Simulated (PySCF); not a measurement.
# C₅H₁₄AlN: a tour of settings

Aim: see how C₅H₁₄AlN (`CC[CH2][AlH][N](C)C`) answers to the choice of functional, basis, grid and SCF options.

Programs: PySCF 2.14.0, with density-fitted response routines of our own. Each step states its level of theory. These are calculated values for one molecule in the gas phase, unless marked as measured. Atoms count from 0, in the outputs and in this text.

## Step 1: Starting geometry

21 atoms, charge 0, multiplicity 1; geometry from: GFN2-xTB.

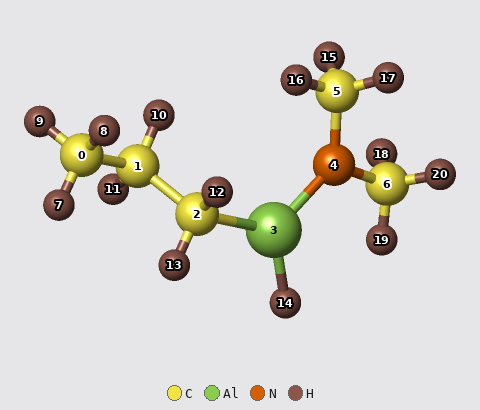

The starting geometry (carbon yellow, aluminium green, nitrogen orange, hydrogen brown), atoms numbered; sticks join atoms by distance.

## Step 2: Shielding tensors: OPBE/pcseg-1

What the job is given:

```
{"job": {"kind": "nmr", "xc": "OPBE", "basis": "pcseg-1", "pop": false, "scf": {"conv": 1e-11}}, "charge": 0, "multiplicity": 1}
C      3.484579    -0.168379     0.365966
C      2.050716    -0.396265    -0.103401
C      1.291441     0.930961    -0.289607
Al    -0.612060     0.724595    -0.870789
N     -1.942026    -0.000521     0.102983
C     -1.861269    -0.545357     1.443811
C     -3.281722    -0.081798    -0.449350
H      4.029330     0.438277    -0.355336
H      3.495676     0.349417     1.323458
H      4.008918    -1.115005     0.482746
H      1.528650    -1.022016     0.626440
H      2.063150    -0.945700    -1.049048
H      1.377971     1.500614     0.649488
H      1.826755     1.532442    -1.041224
H     -1.069659     1.177129    -2.272947
H     -2.141497    -1.606041     1.460713
H     -0.837192    -0.448743     1.806630
H     -2.528159    -0.010202     2.131402
H     -3.626341    -1.120937    -0.513538
H     -3.265917     0.346063    -1.455409
H     -4.000267     0.478407     0.161245
```

Level: GIAO OPBE/pcseg-1 NMR shielding, non-relativistic, gas phase.

Command:

```bash
$ OMP_NUM_THREADS=1 python probes_run.py task.json out
```

This one command runs all jobs of the session in turn.

Log:

```text
final grid: 154136 points
cycle   1  E = -495.8075241262  dE =  1.251e-01  |g| = 6.289e-01  |ddm| = 4.269e+00
cycle   2  E = -495.5369866849  dE =  2.705e-01  |g| = 1.178e+00  |ddm| = 2.014e+00
cycle   3  E = -495.9086877725  dE = -3.717e-01  |g| = 2.572e-01  |ddm| = 1.396e+00
cycle   4  E = -495.9246457400  dE = -1.596e-02  |g| = 5.389e-02  |ddm| = 2.750e-01
cycle   5  E = -495.9253238413  dE = -6.781e-04  |g| = 1.699e-02  |ddm| = 8.398e-02
cycle   6  E = -495.9254011156  dE = -7.727e-05  |g| = 6.098e-03  |ddm| = 2.697e-02
cycle   7  E = -495.9254106391  dE = -9.523e-06  |g| = 1.376e-03  |ddm| = 6.593e-03
cycle   8  E = -495.9254110856  dE = -4.464e-07  |g| = 3.625e-04  |ddm| = 1.917e-03
cycle   9  E = -495.9254111223  dE = -3.677e-08  |g| = 1.074e-04  |ddm| = 5.908e-04
cycle  10  E = -495.9254111252  dE = -2.896e-09  |g| = 3.003e-05  |ddm| = 1.307e-04
cycle  11  E = -495.9254111254  dE = -2.049e-10  |g| = 1.227e-05  |ddm| = 5.414e-05
cycle  12  E = -495.9254111255  dE = -4.343e-11  |g| = 1.473e-06  |ddm| = 1.958e-05
cycle  13  E = -495.9254111255  dE = -2.842e-12  |g| = 8.986e-07  |ddm| = 2.460e-06
converged SCF energy = -495.9254111255

GIAO shielding tensors (ppm)
atom      isotropic    diamagn.    paramagn.     s11        s22        s33       span
  0 C      170.838     245.596     -74.757    155.263    162.033    195.218     39.956
  1 C      169.509     248.403     -78.894    159.983    167.955    180.588     20.605
  2 C      176.016     253.915     -77.899    162.308    168.523    197.217     34.909
  3 Al     352.609     800.892    -448.283    316.973    333.923    406.930     89.957
  4 N      181.074     329.590    -148.515     85.052    226.235    231.936    146.884
  5 C      150.860     246.051     -95.191    124.996    138.538    189.047     64.051
  6 C      149.880     241.195     -91.315    125.233    134.110    190.297     65.064
  7 H       30.895      28.452       2.443     27.265     28.962     36.457      9.192
  8 H       30.908      29.110       1.798     27.296     29.329     36.098      8.802
  9 H       30.465      27.647       2.818     25.910     27.656     37.830     11.919
 10 H       30.379      33.995      -3.616     24.438     31.148     35.550     11.112
 11 H       30.414      32.918      -2.503     25.445     30.326     35.472     10.027
 12 H       31.232      34.212      -2.980     27.721     30.426     35.548      7.828
 13 H       31.289      33.566      -2.277     27.177     30.004     36.687      9.510
 14 H       27.031      32.423      -5.391     23.035     25.852     32.207      9.172
 15 H       29.051      30.571      -1.520     25.277     26.695     35.182      9.906
 16 H       28.254      32.949      -4.695     23.118     29.016     32.629      9.512
 17 H       29.049      29.853      -0.804     25.166     26.602     35.378     10.213
 18 H       29.073      27.795       1.278     24.690     26.965     35.563     10.872
 19 H       27.874      28.977      -1.103     23.107     27.418     33.098      9.991
 20 H       29.079      27.147       1.933     24.689     26.893     35.657     10.968
```

Run time: 2 min. Hardware: 1 thread, shared host.

The references, computed at this level on geometries of the same kind, shield at (ppm): 1H TMS 31.85, 13C TMS 196.0, 15N NH3 268.3. Their shielding less the atom's gives the shift. The references are single molecules in the gas phase, so shifts against H2O, NH3, PH3, H3PO4 or CFCl3 are not on the usual liquid scales and can be off by tens of ppm. Atoms listed in one row are averaged.

```csv
atoms,environment,σ (ppm),δ (ppm)
"C5, C6",methyl carbon bonded to N,150.4,45.6
C1,sp3 CH2,169.5,26.5
C0,methyl carbon,170.8,25.1
C2,sp3 CH2 bonded to Al,176.0,20.0
H14,"hydrogen on an aluminium bonded to C, N",27.03,4.82
"H15, H16, H17, H18, H19, H20",hydrogen on a methyl carbon bonded to N,28.73,3.12
"H10, H11",hydrogen on an sp3 CH2,30.40,1.45
"H7, H8, H9",hydrogen on a methyl carbon,30.76,1.09
"H12, H13",hydrogen on an sp3 CH2 bonded to Al,31.26,0.59
Al3,"aluminium bonded to C, N, H",352.6,–
N4,"nitrogen bonded to 2 C, Al",181.1,87.3
```

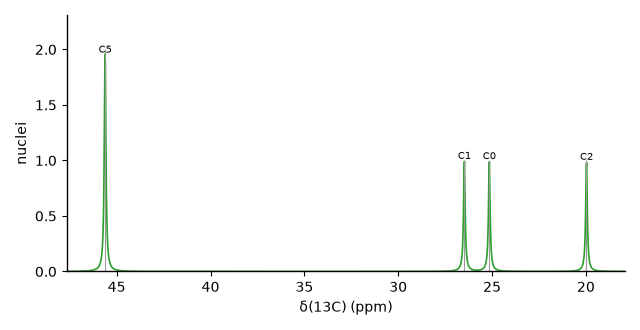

13C lines at the computed shifts, without couplings. Lines are broadened to a width of 0.10 ppm (Lorentzian).

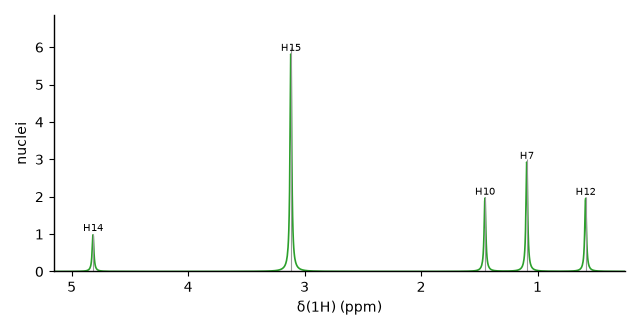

1H lines at the computed shifts, without couplings. Lines are broadened to a width of 0.02 ppm (Lorentzian).

The fields below are evaluated on a grid from the run's orbitals.

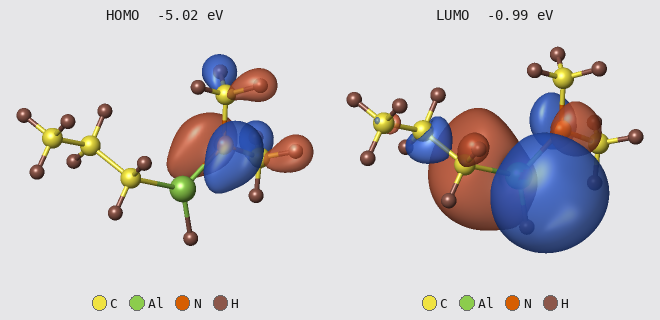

Frontier orbitals at OPBE/pcseg-1; each surface holds 70 % of the orbital's density, blue and red mark the sign.

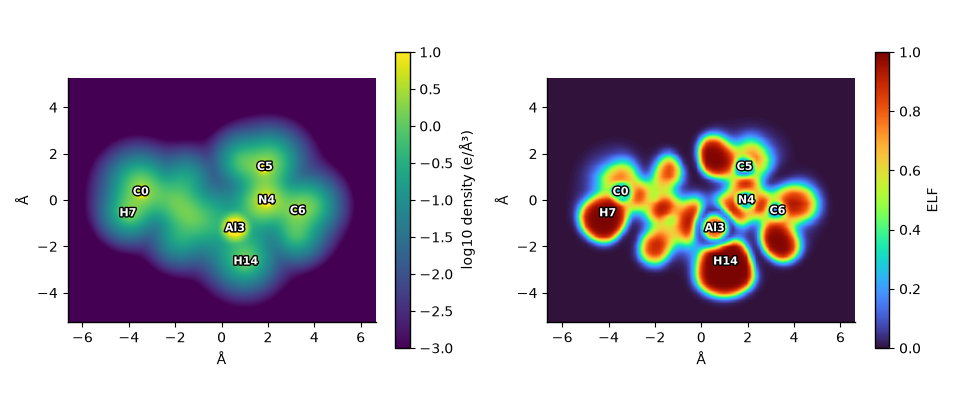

Density (left) and ELF (right) in a plane through or near 7 of the atoms.

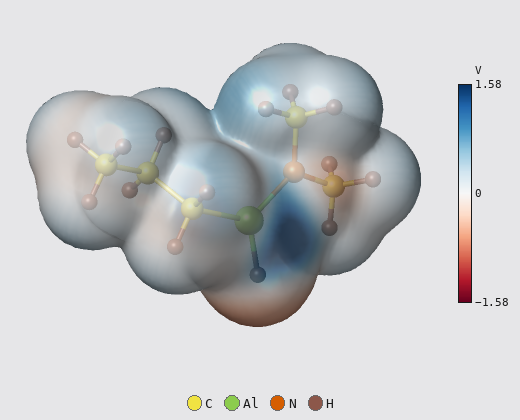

Electrostatic potential on the surface of density 0.002 e/bohr³; red is low, blue high. It runs from -0.63 to 1.58 V.

## Step 3: Nuclear shieldings: PBE0/pcSseg-1

The job, as its differences from that of step 2:

```diff
@@ -1,2 +1,2 @@
-{"job": {"kind": "nmr", "xc": "OPBE", "basis": "pcseg-1", "pop": false, "scf": {"conv": 1e-11}}, "charge": 0, "multiplicity": 1}
+{"job": {"kind": "nmr", "xc": "PBE0", "basis": "pcSseg-1", "pop": true}, "charge": 0, "multiplicity": 1}
 C      3.484579    -0.168379     0.365966
```

Level: GIAO PBE0/pcSseg-1 NMR shielding, non-relativistic, gas phase.

Log:

```text
coarse grid: 16800 points
cycle   1  E = -495.5717074996  dE =  2.963e-01  |g| = 5.314e-01  |ddm| = 3.823e+00
cycle   2  E = -495.5067967769  dE =  6.491e-02  |g| = 7.496e-01  |ddm| = 1.080e+00
cycle   3  E = -495.6446830449  dE = -1.379e-01  |g| = 1.194e-01  |ddm| = 6.659e-01
cycle   4  E = -495.6474751244  dE = -2.792e-03  |g| = 3.936e-02  |ddm| = 1.063e-01
cycle   5  E = -495.6478231251  dE = -3.480e-04  |g| = 7.440e-03  |ddm| = 3.599e-02
cycle   6  E = -495.6478359964  dE = -1.287e-05  |g| = 2.503e-03  |ddm| = 8.900e-03
cycle   7  E = -495.6478375051  dE = -1.509e-06  |g| = 3.438e-04  |ddm| = 1.948e-03
final grid: 154136 points
cycle   8  E = -495.6873101770  dE = -3.352e-05  |g| = 9.650e-03  |ddm| = 2.424e-02
cycle   9  E = -495.6872949668  dE =  1.521e-05  |g| = 1.244e-02  |ddm| = 1.779e-02
cycle  10  E = -495.6873338462  dE = -3.888e-05  |g| = 1.645e-03  |ddm| = 1.038e-02
cycle  11  E = -495.6873343986  dE = -5.524e-07  |g| = 2.633e-04  |ddm| = 1.176e-03
cycle  12  E = -495.6873344127  dE = -1.407e-08  |g| = 7.457e-05  |ddm| = 2.844e-04
cycle  13  E = -495.6873344139  dE = -1.266e-09  |g| = 2.572e-05  |ddm| = 8.634e-05
cycle  14  E = -495.6873344141  dE = -1.676e-10  |g| = 4.009e-06  |ddm| = 2.538e-05
converged SCF energy = -495.6873344141

GIAO shielding tensors (ppm)
atom      isotropic    diamagn.    paramagn.     s11        s22        s33       span
  0 C      163.497     245.006     -81.508    147.048    155.620    187.824     40.775
  1 C      164.515     247.891     -83.376    157.228    164.512    171.804     14.576
  2 C      169.434     253.664     -84.230    154.264    164.012    190.025     35.761
  3 Al     347.073     800.549    -453.476    307.041    340.333    393.845     86.804
  4 N      178.028     328.738    -150.710     76.875    226.976    230.234    153.359
  5 C      143.067     246.248    -103.181    117.241    130.906    181.055     63.815
  6 C      142.262     241.381     -99.119    117.224    127.160    182.402     65.178
  7 H       30.761      28.322       2.438     27.041     28.799     36.443      9.402
  8 H       30.776      29.145       1.631     27.063     29.190     36.076      9.012
  9 H       30.361      27.501       2.860     25.620     27.549     37.913     12.293
 10 H       30.251      34.124      -3.873     24.134     30.967     35.651     11.517
 11 H       30.271      32.707      -2.436     25.146     30.132     35.535     10.390
 12 H       31.167      34.104      -2.937     27.802     30.217     35.482      7.680
 13 H       31.211      33.048      -1.838     27.112     29.866     36.654      9.542
 14 H       27.142      32.127      -4.985     23.108     26.089     32.228      9.120
 15 H       28.971      30.666      -1.695     25.189     26.572     35.154      9.965
 16 H       28.233      33.104      -4.872     23.006     28.976     32.715      9.709
 17 H       28.995      29.924      -0.929     25.082     26.535     35.369     10.287
 18 H       29.021      27.904       1.118     24.621     26.896     35.548     10.927
 19 H       27.921      28.891      -0.971     23.184     27.460     33.118      9.934
 20 H       29.032      27.231       1.801     24.619     26.833     35.643     11.024
```

It took 86 s on 1 thread, shared host.

In short: δ C5 44.3, C0 23.4, C1 22.4, C2 17.5, H14 4.57, H15 3.02 ppm (means over like atoms).

(Part 1 of 2 ends here.)
